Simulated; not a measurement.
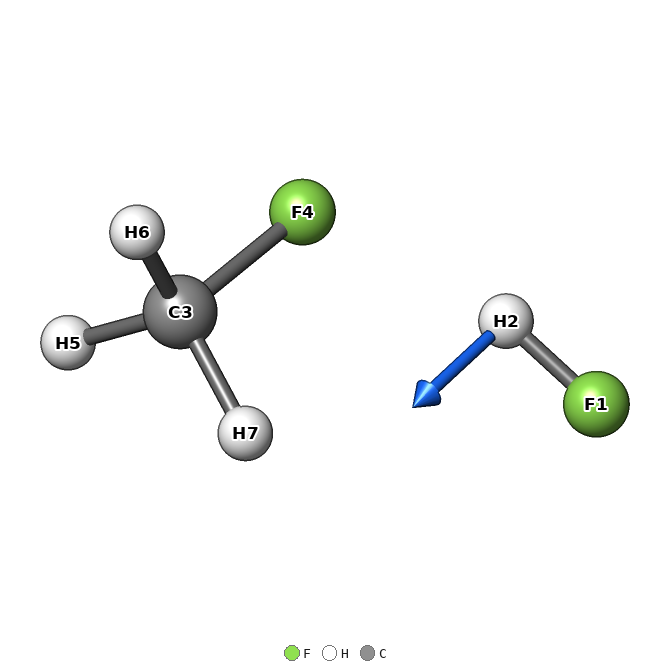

The arrows show one normal mode. Harmonic vibrations computed with RKS PBE0-D4/def2-TZVP at a stationary point of the same level.

Estimate its harmonic wavenumber.

Answer. 619 cm⁻¹; it is mode 5 of 15 counted from the lowest.

Run time: the PBE0-D4/def2-TZVP vibrational analysis behind this (7 atoms in its input) needed 41 s of wall time on 2 threads (processor not recorded). The program was a development build.
